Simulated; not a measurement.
CH4F2GeO (SMILES O[C](F)(F)[GeH3])

Input file:

```
crystal:
  periodic: [false, false, false]
  atoms:
    - { symbol: O, position_ang: [1.4716, 0.9528, 0.1177] }
    - { symbol: C, position_ang: [0.6248, 0.0889, -0.6073] }
    - { symbol: F, position_ang: [1.3693, -0.9874, -0.9975] }
    - { symbol: F, position_ang: [0.1896, 0.7077, -1.7447] }
    - { symbol: Ge, position_ang: [-0.8344, -0.5475, 0.4966] }
    - { symbol: H, position_ang: [0.8681, 1.8238, 0.2478] }
    - { symbol: H, position_ang: [-1.67188, -1.58943, -0.33204] }
    - { symbol: H, position_ang: [-1.69624, 0.62207, 0.90183] }
    - { symbol: H, position_ang: [-0.25501, -1.30641, 1.7617] }
basis:
  gaussian: { orbitals: def2-SVP }
hamiltonian:
  xc: pbe
  dispersion: d4
relax:
  f_tol: 0.015
  max_steps: 40
output:
  orbitals: {}
```

Run with:

```sh
dft run input.yaml --threads 2 --pin off --max-ram 3072MiB --backend cpu --events-out ev --progress --plain --runs-dir out
```

The fields are those of the relaxed geometry.

Computed with an electronic-structure code, RKS PBE-D4/def2-SVP.

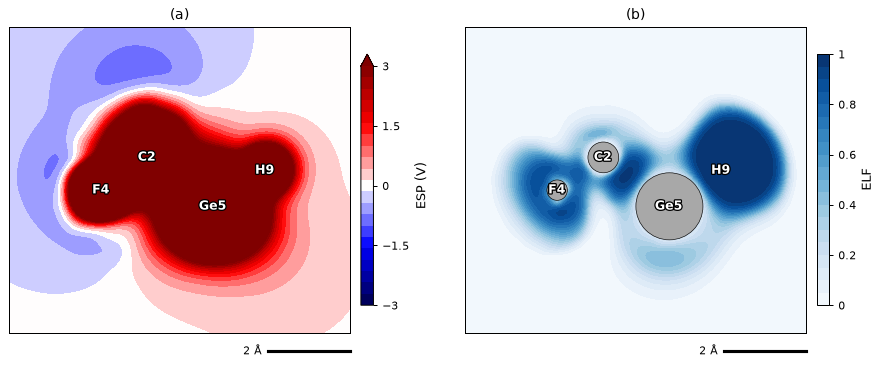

Figure 1. (a) molecular electrostatic potential; (b) electron localisation function on the plane of atoms F4, C2 and Ge5. Grey discs cover the atomic cores in the ELF map.

What does the map show?

Answer. The plane passes through C, F, Ge and H nuclei. C–F (1.39 Å): the ELF peaks at about 0.85 between the atoms (a polar covalent bond). C–Ge (2.01 Å): the ELF peaks at about 0.95 in the valence shell of C, 0.7 Å from its nucleus, and is about 0.75 at the midpoint. Ge–H (1.55 Å): the ELF climbs to about 1 towards the hydrogen. The ELF also peaks beside F4, away from the bonds: lone-pair regions. In this plane, outside the dense part of the molecule, the potential is most negative (−0.9 V) near O1, which lies off the plane.

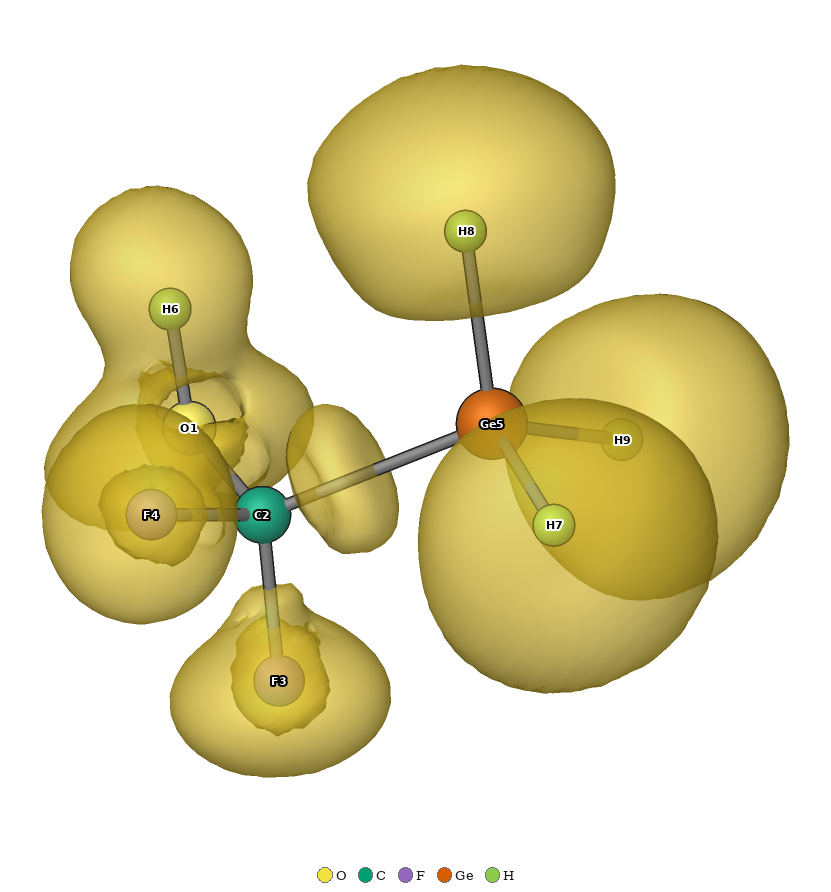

Figure 2. Isosurface of the ELF at 0.75 (yellow), seen at a tilt. Core shells and regions of very low density are left out.

What do the ELF domains correspond to?

Answer. At this value the surface marks out three regions around hydrogen nuclei, one lobe of the valence shell of C pointing towards Ge (polar bonds), two regions on F in which the atom's valence shell and bonds are merged and one joined region spread over several atoms (H, O), in which their bonds and any lone pairs are merged.


C–F (1.36 Å): the ELF peaks at about 0.85 between the atoms (a polar covalent bond). C–O (1.37 Å): the ELF peaks at about 0.90 between the atoms, as expected for a polar covalent bond.

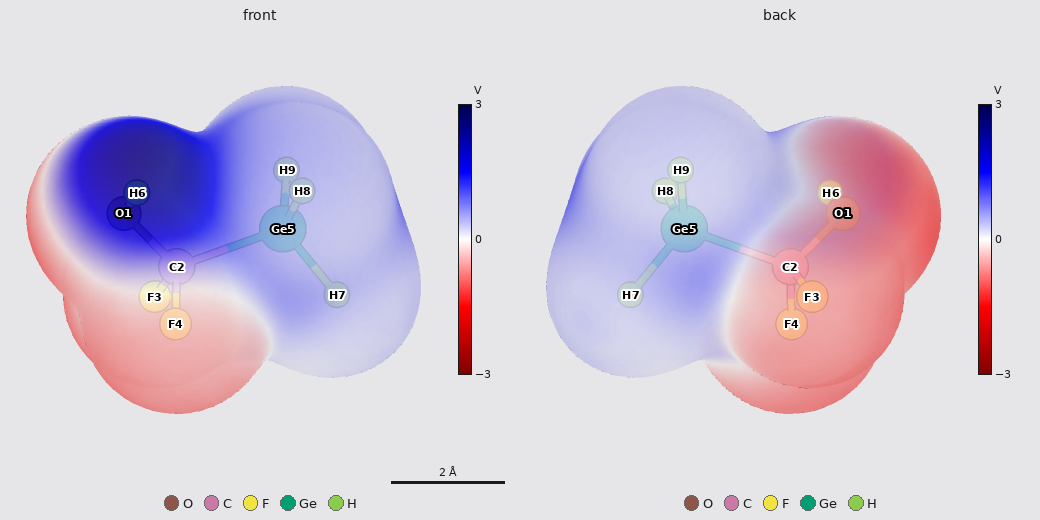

Figure 3. The electrostatic potential painted on the density surface at 0.001 e/bohr³, seen from the front and from behind; the colour scale runs from red (negative) to blue (positive).

Describe the electrostatic potential map.

Answer. The most negative region (about −1.0 V) lies over O1, the most positive (about +2.4 V) over H6.

Timing: the PBE-D4/def2-SVP relaxation behind this (9 atoms in its input) took 16 s of wall time on 2 threads of Arm Neoverse V2, with a peak memory of 0.14 GiB. The host was shared, so the time is rough. The program was a development build.
